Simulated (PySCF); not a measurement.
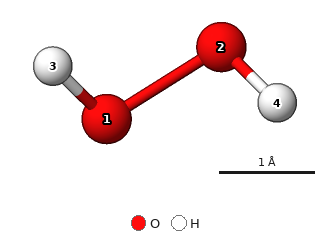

Figure 1. The input geometry (ball-and-stick view, seen on its broad side; atoms are numbered from 1 in the order of the input). Bond lengths as drawn: H–O 0.96 Å and O–O 1.43 Å.

**H2O2: single-point calculation**

- system: H2O2
- method: SVWN5/STO-3G, RKS (PySCF 2.14.0)

The geometry comes from this level: PBE0-D4/def2-TZVP.

**Input (calc.py)**
```python
# OO
from pyscf import gto, dft

mol = gto.M(
    atom='''
O   -0.486800  -0.581100   0.030600
O    0.048300   0.728400   0.206900
H    0.186400  -1.117000   0.467400
H    0.252100   0.969800  -0.704900
''',
    basis='sto-3g',
    max_memory=1860,
    verbose=3,
    spin=0,
)

calc0 = dft.RKS(mol, xc='svwn')
calc0.conv_tol = 1e-10
calc0.grids.level = 5
calc0.kernel()
if not calc0.converged:
    calc0 = calc0.newton().run(calc0.mo_coeff, calc0.mo_occ)

e_tot = calc0.e_tot
print('E = %.10f Eh' % e_tot)
```

Command:
```bash
OMP_NUM_THREADS=1 python calc.py
```

**Output**
```
converged SCF energy = -148.326131141715
E = -148.3261311417 Eh
```

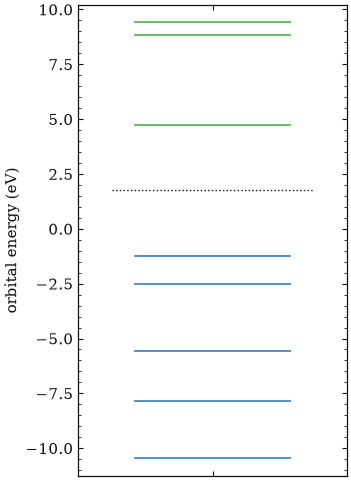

Figure 2. Orbital energies near the frontier; the dotted line parts filled from empty levels, and levels within 0.02 eV of each other stand side by side. Highest filled −1.23 eV, lowest empty 4.74 eV, 5.97 eV apart.

**Results in brief**

| quantity | value |
| --- | --- |
| outcome | converged |
| total energy | −148.326131 hartree |
| basis functions | 12 |
| HOMO | −1.23 eV |
| LUMO | 4.74 eV |
| dipole moment | 1.54 D |
| hardware | 1 thread of Arm Neoverse V1, 24 GiB of memory available, shared host |
| wall time | 1.3 s |
| peak memory | 0.13 GiB |
